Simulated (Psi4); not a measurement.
## Run report: GaHSF$_{2}$, single-point calculation

- system: GaHSF$_{2}$
- method: PBE/def2-TZVP, RKS (Psi4 1.11)

The geometry comes from this level: PBE0-D4/def2-TZVP.

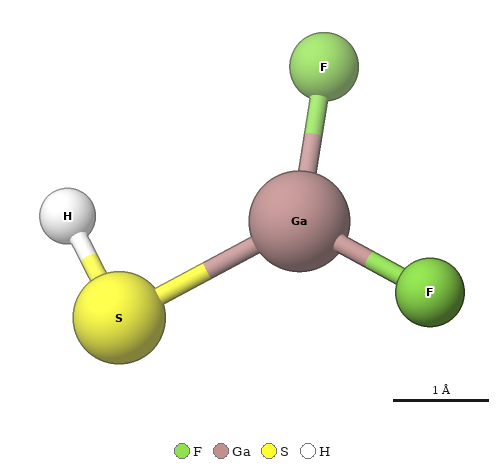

Fig. 1: The structure (ball-and-stick view, seen at a tilt). Sticks mark near contacts.

### The input (input.inp)
```
memory 1.6 GB

molecule molecule1 {
  0 1
  F     -0.326400    -1.486100     1.658600
  Ga     0.142700    -0.389000     0.397700
  F      1.855700    -0.271200     0.121400
  S     -1.298500     0.749200    -0.745600
  H     -0.323600     1.323500    -1.473600
  symmetry c1
}

set basis def2-TZVP
set scf_type df
set soscf true

energy('pbe')
```

Launch command:
```bash
psi4 -n 1 input.inp input.out
```

### The program's output
```
Psi4 1.11 release

   => Loading Basis Set <=

    Name: DEF2-TZVP
    Role: ORBITAL
    Keyword: BASIS

         ---------------------------------------------------------
                                   SCF
                              RKS Reference
                        1 Threads,   1525 MiB Core
         ---------------------------------------------------------

  ==> Geometry <==

    Molecular point group: c1
    Full point group: C1

    Geometry (in Angstrom), charge = 0, multiplicity = 1:

       Center              X                  Y                   Z               Mass
    ------------   -----------------  -----------------  -----------------  -----------------
         F           -0.305300062323    -1.236564318341     1.401954061179    18.998403162730
         GA           0.163799937677    -0.139464318341     0.141054061179    68.925573500000
         F            1.876799937677    -0.021664318341    -0.135245938821    18.998403162730
         S           -1.277400062323     0.998735681659    -1.002245938821    31.972071174400
         H           -0.302500062323     1.573035681659    -1.730245938821     1.007825032230

  Running in c1 symmetry.

  Rotational constants: A =      0.20203  B =      0.09453  C =      0.06440 [cm^-1]
  Rotational constants: A =   6056.78970  B =   2833.79536  C =   1930.54842 [MHz]
  Nuclear repulsion =  365.687830020278000

  Charge       = 0
  Multiplicity = 1
  Electrons    = 66
  Nalpha       = 33
  Nbeta        = 33

  ==> Algorithm <==

  SCF Algorithm Type is DF.
  DIIS enabled.
  MOM disabled.
  Fractional occupation disabled.
  Guess Type is SAD.
  Energy threshold   = 1.00e-06
  Density threshold  = 1.00e-06
  Integral threshold = 1.00e-12

  ==> Primary Basis <==

  Basis Set: DEF2-TZVP
    Blend: DEF2-TZVP
    Number of shells: 55
    Number of basis functions: 153
    Number of Cartesian functions: 175
    Spherical Harmonics?: true
    Max angular momentum: 3

  ==> DFT Potential <==

   => LibXC <=

    Version 7.1.2

   => Composite Functional: PBE <=

    PBE GGA Exchange-Correlation Functional

    Deriv               =              1
    GGA                 =           TRUE
    Meta                =          FALSE

    Exchange Hybrid     =          FALSE
    MP2 Hybrid          =          FALSE

   => Exchange Functionals <=

    1.0000     XC_GGA_X_PBE

   => Correlation Functionals <=

    1.0000     XC_GGA_C_PBE

   => LibXC Density Thresholds  <==

    XC_GGA_C_PBE:  1.00E-12
    XC_GGA_X_PBE:  1.00E-15

   => Molecular Quadrature <=

    Radial Scheme          =       TREUTLER
    Pruning Scheme         =           NONE
    Nuclear Scheme         =       TREUTLER

    Blocking Scheme        =         OCTREE
    BS radius alpha        =              1
    Pruning alpha          =              1
    Radial Points          =             75
    Spherical Points       =            302
    Total Points           =         108470
    Total Blocks           =            872
    Max Points             =            256
    Max Functions          =            142
    Weights Tolerance      =       1.00E-15

   => Loading Basis Set <=

    Name: (DEF2-TZVP AUX)
    Role: JKFIT
    Keyword: DF_BASIS_SCF

  ==> Integral Setup <==

  DFHelper Memory: AOs need 0.101 GiB; user supplied 0.796 GiB.
  SCF_SUBTYPE=INCORE selected. In-core MEM_DF algorithm will be used.
  Using in-core AOs.

  ==> MemDFJK: Density-Fitted J/K Matrices <==

    J tasked:                   Yes
    K tasked:                    No
    wK tasked:                   No
    Memory [MiB]:               814
    Algorithm:                 Core
    Schwarz Cutoff:           1E-12
    Mask sparsity (%):       5.9464
    Fitting Condition:        1E-10

   => Auxiliary Basis Set <=

  Basis Set: (DEF2-TZVP AUX)
    Blend: DEF2-UNIVERSAL-JKFIT
    Number of shells: 154
    Number of basis functions: 566
    Number of Cartesian functions: 732
    Spherical Harmonics?: true
    Max angular momentum: 5

  Cached 100.0% of DFT collocation blocks in 0.322 [GiB].

  Minimum eigenvalue in the overlap matrix is 5.7458027620E-03.
  Reciprocal condition number of the overlap matrix is 1.2112457221E-03.
    Using symmetric orthogonalization.

  ==> Pre-Iterations <==

  SCF Guess: Superposition of Atomic Densities via on-the-fly atomic UHF (no occupation information).

   -------------------------
    Irrep   Nso     Nmo
   -------------------------
     A        153     153
   -------------------------
    Total     153     153
   -------------------------

  ==> Iterations <==

                           Total Energy        Delta E     RMS |[F,P]|

   @DF-RKS iter SAD: -2519.73790265623438   -2.51974e+03   0.00000e+00
   @DF-RKS iter   1: -2520.69472454668585   -9.56822e-01   2.25195e-02 ADIIS/DIIS
   @DF-RKS iter   2: -2465.02436654338271    5.56704e+01   6.73115e-02 ADIIS/DIIS
   @DF-RKS iter   3: -2522.67569581728822   -5.76513e+01   8.98296e-03 ADIIS/DIIS
   @DF-RKS iter   4: -2522.84935455695313   -1.73659e-01   2.02849e-03 SOKS, nmicro=5
   @DF-RKS iter   5: -2522.90878577753256   -5.94312e-02   3.45822e-04 SOKS, nmicro=5
   @DF-RKS iter   6: -2522.91231351598981   -3.52774e-03   2.85231e-05 SOKS, nmicro=5
   @DF-RKS iter   7: -2522.91233461456295   -2.10986e-05   1.47552e-06 SOKS, nmicro=5
   @DF-RKS iter   8: -2522.91233463457866   -2.00157e-08   3.64929e-08 SOKS, nmicro=conv
  Energy and wave function converged.

  ==> Post-Iterations <==

   Electrons on quadrature grid:
      Ntotal   =   65.9999737891 ; deviation = -2.621e-05

    Orbital Energies [Eh]
    ---------------------

    Doubly Occupied:

       1A   -370.982026     2A    -88.081123     3A    -45.375850
       4A    -40.221482     5A    -40.216671     6A    -40.216142
       7A    -24.234049     8A    -24.233987     9A     -7.708366
      10A     -5.728964    11A     -5.726463    12A     -5.721009
      13A     -5.318773    14A     -3.651701    15A     -3.641303
      16A     -3.640693    17A     -1.056938    18A     -1.051796
      19A     -0.788462    20A     -0.782223    21A     -0.781937
      22A     -0.777218    23A     -0.770909    24A     -0.688452
      25A     -0.451027    26A     -0.404843    27A     -0.379597
      28A     -0.359617    29A     -0.359480    30A     -0.341733
      31A     -0.335584    32A     -0.317424    33A     -0.269626

    Virtual:

      34A     -0.096279    35A     -0.059333    36A     -0.036534
      37A      0.016832    38A      0.055852    39A      0.111053
      40A      0.135619    41A      0.154716    42A      0.158025
      43A      0.169427    44A      0.202474    45A      0.205032
      46A      0.217365    47A      0.257982    48A      0.260946
      49A      0.307469    50A      0.330899    51A      0.366740
      52A      0.382284    53A      0.427202    54A      0.437368
      55A      0.442750    56A      0.538342    57A      0.570295
      58A      0.584827    59A      0.618126    60A      0.636849
      61A      0.675681    62A      0.740947    63A      0.752847
      64A      0.754736    65A      0.757658    66A      0.811556
      67A      0.869963    68A      0.876741    69A      0.913903
      70A      0.930039    71A      0.938674    72A      0.943022
      73A      0.987159    74A      1.018829    75A      1.058965
      76A      1.102730    77A      1.168430    78A      1.273692
      79A      1.363859    80A      1.382662    81A      1.447153
      82A      1.464176    83A      1.508908    84A      1.534179
      85A      1.611207    86A      1.646866    87A      1.708027
      88A      1.716949    89A      1.759242    90A      1.860238
      91A      1.900060    92A      1.916606    93A      1.948435
      94A      1.984241    95A      2.002912    96A      2.038116
      97A      2.065816    98A      2.069730    99A      2.109574
     100A      2.151372   101A      2.185701   102A      2.256345
     103A      2.292172   104A      2.306196   105A      2.355248
     106A      2.395374   107A      2.502375   108A      2.539025
     109A      2.593974   110A      2.622604   111A      2.827144
     112A      3.085815   113A      3.168453   114A      3.193077
     115A      3.266334   116A      3.322699   117A      3.336038
     118A      3.352114   119A      3.769278   120A      3.849363
     121A      4.090382   122A      4.120889   123A      5.280753
     124A      6.733018   125A      6.739974   126A      6.744016
     127A      6.745950   128A      6.747008   129A      6.750045
     130A      6.752949   131A      6.755690   132A      6.763763
     133A      6.769706   134A      6.773172   135A      6.793707
     136A      6.830711   137A      6.844146   138A      8.117160
     139A      8.142586   140A      8.156560   141A      8.163147
     142A      8.337828   143A      8.355597   144A      8.384698
     145A      8.486950   146A      8.632549   147A      8.651405
     148A      8.659231   149A      8.762825   150A      8.950692
     151A     18.544409   152A     56.290873   153A     56.389679

    Final Occupation by Irrep:
              A
    DOCC [    33 ]
    NA   [    33 ]
    NB   [    33 ]

  @DF-RKS Final Energy: -2522.91233463457866

   => Energetics <=

    Nuclear Repulsion Energy =            365.6878300202779997
    One-Electron Energy =               -4242.5258911393739254
    Two-Electron Energy =                1475.3897267718546118
    DFT Exchange-Correlation Energy =    -121.4640002873375977
    Empirical Dispersion Energy =           0.0000000000000000
    VV10 Nonlocal Energy =                  0.0000000000000000
    Total Energy =                      -2522.9123346345786558

Computation Completed

Properties will be evaluated at   0.000000,   0.000000,   0.000000 [a0]

Properties computed using the SCF density matrix

 Multipole Moments:

 ------------------------------------------------------------------------------------
     Multipole            Electronic (a.u.)      Nuclear  (a.u.)        Total (a.u.)
 ------------------------------------------------------------------------------------

 L = 1.  Multiply by 2.5417464519 to convert [e a0] to [Debye]
 Dipole X            :          2.5583426           -2.8716356           -0.3132930
 Dipole Y            :         -3.0539563            3.6005991            0.5466428
 Dipole Z            :          3.1829446           -3.7664735           -0.5835289
 Magnitude           :                                                    0.8587648

 ------------------------------------------------------------------------------------

	total time  =         13 seconds =       0.22 minutes

    Psi4 run time: 0:00:12.78
```

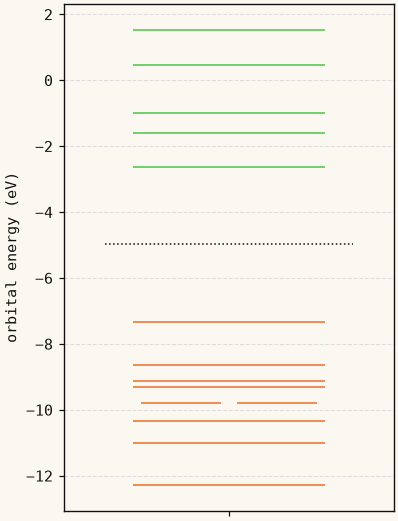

Fig. 2: Orbital energies near the frontier; the dotted line parts filled from empty levels, and levels within 0.02 eV of each other stand side by side. Highest filled −7.34 eV, lowest empty −2.62 eV, 4.72 eV apart.

### Summary

- outcome: converged
- total energy: −2522.912335 hartree
- basis functions: 153
- HOMO: −7.34 eV
- LUMO: −2.62 eV
- dipole moment: 2.18 D
- hardware: 1 thread of INTEL XEON PLATINUM @ 2.10GHz (Emerald Rapids), 24 GiB of memory available, shared host
- wall time: 14 s
- peak memory: 0.67 GiB
